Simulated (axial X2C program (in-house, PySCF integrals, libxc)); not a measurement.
## Run report: BhB, relativistic diatomic calculation

BhB, single determinant with M_S = 1 and |Λ| = 2 (not the lowest found). Computed at this level: PBE0, spin-free X2C-1e, Bh dyall-cv3z, B dyall-v3z (cores contracted) (axial X2C program (in-house, PySCF integrals, libxc)).

**The input**
```
{"zs": [107, 5], "q": 0, "bas": ["dyall-cv3z", "dyall-v3z"], "levels": ["PBE0", "HF", "B3LYP", "PBE50", "r2SCAN"], "cc": true, "r0": 2.26, "thr": -2.0, "nmax": 140}
```

The line is the task of a batch: nuclear charges, charge, bases, the levels to run, a first guess of the distance and further settings. This report covers PBE0 without spin-orbit coupling. The log is that of the reference distance 1.91 Å.

Hardware: 2 threads of Arm Neoverse V2, 24 GiB of memory available, shared host.

The run was one of a batch that the task file lists, launched with:
```bash
python <driver script> task.json out
```

**The program's output**
```
spin-free X2C-1e  PBE0
basis functions 263  fitting functions 1206  grid points 5079
iter        total energy     max residual
   1     -41588.305349132     1.51e+01
   2     -41589.477910958     1.77e-02
   3     -41589.448629897     5.78e-02
   4     -41589.482013739     1.52e-02
   5     -41589.485654088     4.58e-03
   6     -41589.485896827     4.94e-04
   7     -41589.485901139     6.43e-05
   8     -41589.485901182     6.07e-05
   9     -41589.485901227     2.55e-05
  10     -41589.485901242     9.59e-06
  11     -41589.485901248     4.17e-06
  12     -41589.485901250     1.85e-06
converged
one-electron -56385.48267832  Coulomb 15304.65655631  exact exchange -161.05910678  xc functional -495.82570275  nuclear repulsion 148.22503028
```

**The points of the curve**

| R (Å) | E (hartree) | dipole (D; origin at the first atom, positive when the second is positive) | highest filled (eV) | lowest empty (eV) |
| --- | --- | --- | --- | --- |
| 1.662 | −41589.449506 | −2.29 | −6.43 | −3.64 |
| 1.738 | −41589.473056 | −2.25 | −6.46 | −3.66 |
| 1.795 | −41589.482333 | −2.20 | −6.49 | −3.69 |
| 1.853 | −41589.486185 | −2.13 | −6.54 | −3.73 |
| 1.910 | −41589.485901 | −2.06 | −6.49 | −3.77 |
| 1.977 | −41589.481730 | −1.99 | −6.37 | −3.83 |
| 2.044 | −41589.474662 | −1.93 | −6.26 | −3.90 |
| 2.130 | −41589.462920 | −1.87 | −6.13 | −3.97 |
| 2.235 | −41589.446390 | −1.81 | −5.96 | −4.04 |

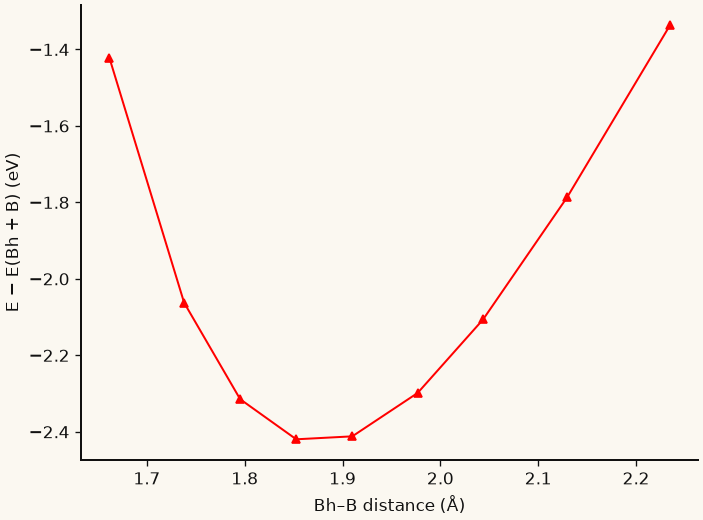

Fig. 1: Energy at 9 bond lengths, for one set of occupations held fixed; the line joins the points. A polynomial of degree 6 through 9 points gives rₑ = 1.876 Å, ωₑ = 883.7 cm⁻¹, ωₑxₑ = 5.0 cm⁻¹ and Bₑ = 0.4528 cm⁻¹. The minimum lies 2.43 eV below Bh + B, each computed as one determinant at the same level.

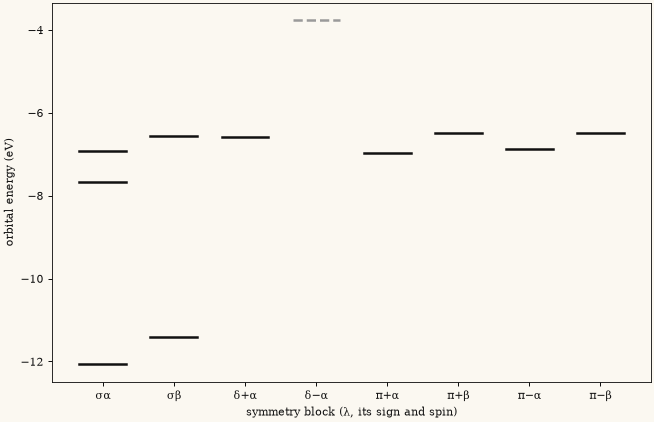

Fig. 2: Orbital energies near the frontier at 1.91 Å, filled (solid) and empty (dashed); a label such as π−α means λ = −1 and α spin. The highest filled orbital (π+β; 69 % Bh d, 26 % B p) lies at −6.49 eV, the lowest empty one (δ−α; 99 % Bh d) at −3.77 eV.

**Results in brief**

- outcome: converged
- bond length rₑ: 1.876 Å
- ωₑ: 883.7 cm⁻¹
- energy at the minimum: −41589.48650 hartree
- depth below the fragments: 2.43 eV
- largest ⟨S²⟩ along the curve: 2.07
- wall time: 9.3 s (CPU time 19 s)
